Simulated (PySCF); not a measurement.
**C7H12BClSi: density, localisation and related maps**

```json
{"atom": "Cl", "x (Å)": "-2.0311", "y (Å)": "0.9542", "z (Å)": "2.1140"}
{"atom": "C", "x (Å)": "-0.6017", "y (Å)": "0.1271", "z (Å)": "1.3769"}
{"atom": "C", "x (Å)": "0.2641", "y (Å)": "1.1784", "z (Å)": "0.6898"}
{"atom": "B", "x (Å)": "-0.4200", "y (Å)": "1.7154", "z (Å)": "-0.6455"}
{"atom": "C", "x (Å)": "-1.5259", "y (Å)": "0.8527", "z (Å)": "-1.2535"}
{"atom": "C", "x (Å)": "-1.7944", "y (Å)": "-0.3658", "z (Å)": "-0.7536"}
{"atom": "C", "x (Å)": "-1.0922", "y (Å)": "-0.9379", "z (Å)": "0.4178"}
{"atom": "Si", "x (Å)": "0.4646", "y (Å)": "-1.8771", "z (Å)": "-0.2112"}
{"atom": "C", "x (Å)": "1.6475", "y (Å)": "-0.4753", "z (Å)": "-0.6898"}
{"atom": "C", "x (Å)": "1.6646", "y (Å)": "0.6065", "z (Å)": "0.3931"}
{"atom": "H", "x (Å)": "-0.0835", "y (Å)": "-0.3284", "z (Å)": "2.2272"}
{"atom": "H", "x (Å)": "0.4124", "y (Å)": "1.9989", "z (Å)": "1.4024"}
{"atom": "H", "x (Å)": "-0.0356", "y (Å)": "2.7008", "z (Å)": "-1.1494"}
{"atom": "H", "x (Å)": "-2.0952", "y (Å)": "1.1726", "z (Å)": "-2.1183"}
{"atom": "H", "x (Å)": "-2.5302", "y (Å)": "-1.0144", "z (Å)": "-1.2157"}
{"atom": "H", "x (Å)": "-1.7553", "y (Å)": "-1.6303", "z (Å)": "0.9415"}
{"atom": "H", "x (Å)": "0.1135", "y (Å)": "-2.7431", "z (Å)": "-1.3381"}
{"atom": "H", "x (Å)": "1.0001", "y (Å)": "-2.6659", "z (Å)": "0.9063"}
{"atom": "H", "x (Å)": "1.3270", "y (Å)": "-0.0247", "z (Å)": "-1.6312"}
{"atom": "H", "x (Å)": "2.6615", "y (Å)": "-0.8450", "z (Å)": "-0.8484"}
{"atom": "H", "x (Å)": "2.0909", "y (Å)": "0.1919", "z (Å)": "1.3118"}
{"atom": "H", "x (Å)": "2.3086", "y (Å)": "1.4287", "z (Å)": "0.0730"}
```

Geometry: GFN2-xTB.

Computed with PySCF, PBE0/pcSseg-1, SCF density, gas phase, non-relativistic.

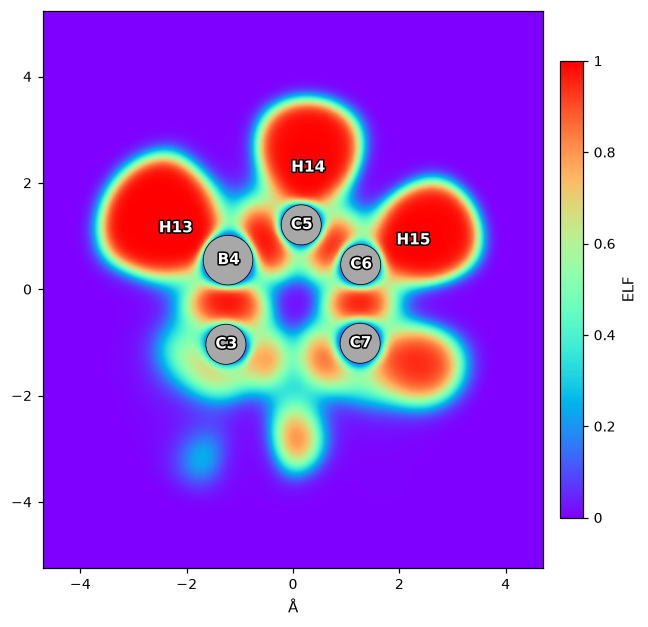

Figure 1. ELF on the plane of atoms B4, C5 and C6. Grey discs cover the atomic cores.

> Describe what can be read from this map.

Atoms in the plane: C, B and H. C–C (1.34 Å): the ELF peaks at about 0.95 between the atoms; a short, multiple covalent bond. C–B (1.53 Å): the ELF peaks at about 0.95 between the atoms, as expected for localised, covalent bonding. C–H (1.08 Å): the ELF climbs to about 1 towards the hydrogen, as it does in any bond to H: an ordinary covalent bond to hydrogen. C–C (1.48 Å): the ELF peaks at about 0.95 between the atoms (a shared electron pair).

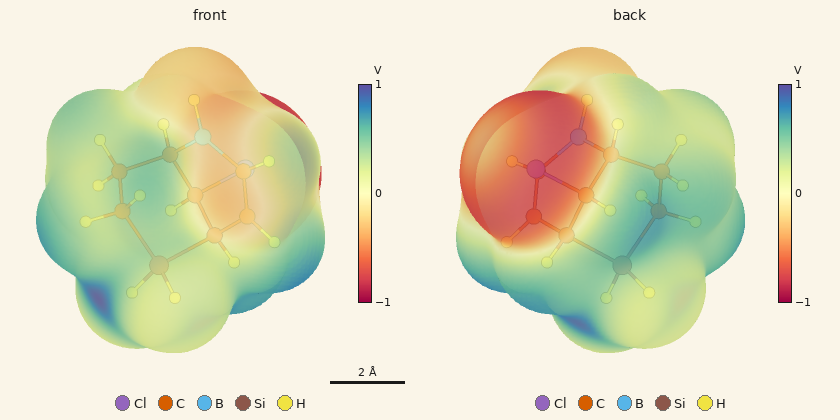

Figure 2. The electrostatic potential painted on the density surface at 0.001 e/bohr³, seen from the front and from behind; red is negative and blue positive.

> Which sites attract a positive test charge, and which a negative one?

A positive charge is drawn to the negative regions and a negative charge to the positive ones. The most negative region (about −1.0 V, or −23 kcal/mol for a unit charge) lies over Cl1 and C5, the most positive (about +0.9 V, or +21 kcal/mol for a unit charge) over Si8.

> How polar is the molecule by this calculation?

Its dipole moment is 2.71 D.

The PBE0/pcSseg-1 NMR shielding run behind this (22 atoms in its input) took 84 s on one thread of Arm Neoverse V1, with a peak memory of 1.1 GiB. The host was shared, so the time is rough.
